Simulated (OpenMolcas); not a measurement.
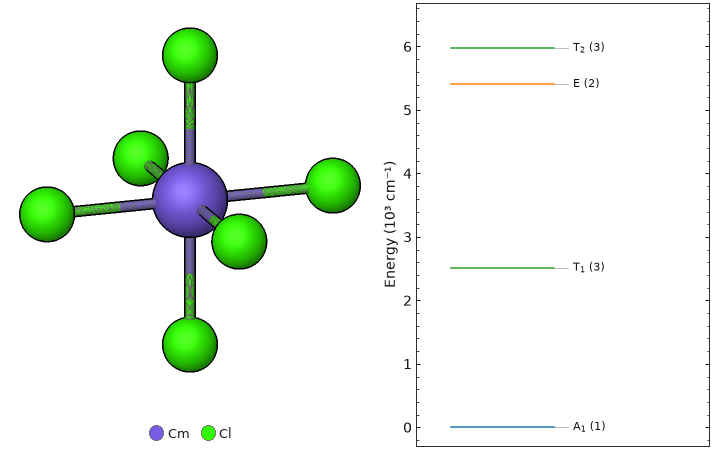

Cm⁴⁺ (5f⁶) as a dopant in Cs₂ZrCl₆, a cluster with its 6 nearest Cl⁻ at 2.610 Å (octahedron) embedded in model potentials and point charges; the geometry was set, not optimised, and its levels. Labels give the representation in O, Td, D4 or D3 as the site allows (double group for half-integer spin) where it could be assigned and, in brackets, the degeneracy; spin-free states, where drawn, share the zero of the spin-orbit levels. Computed with OpenMolcas: state-averaged CASSCF, active space 6 electrons in the shell 5f, basis ANO-RCC-VDZP on all atoms, DKH2 scalar Hamiltonian, spin-orbit coupling by RASSI with atomic mean-field integrals.

Q: Give the ground level and the first gap.

A: The ground level is A₁, non-degenerate, 57 % from states of spin multiplicity 7. The next level lies at 2,510 cm⁻¹ (T₁). The active orbitals hold 96 to 100 % metal character (Löwdin), and the Mulliken charge of the metal is +1.74.

Known limits: high states of lower spin cut, order of 5f levels may be wrong; covalent bonds, ligand orbitals missing from the active space; the geometry is set by hand, with no relaxation and no charge compensation; spin-free states above about 39,000 cm⁻¹ are left out of the spin-orbit step.

Time and hardware: the OpenMolcas run behind this (15 atoms in its input) needed 3.3 min on one thread of Arm Neoverse V1. Command: `OMP_NUM_THREADS=1 MOLCAS_MEM=2457 MOLCAS_PROJECT=a pymolcas a.inp > a.log`. The host was shared with other jobs.
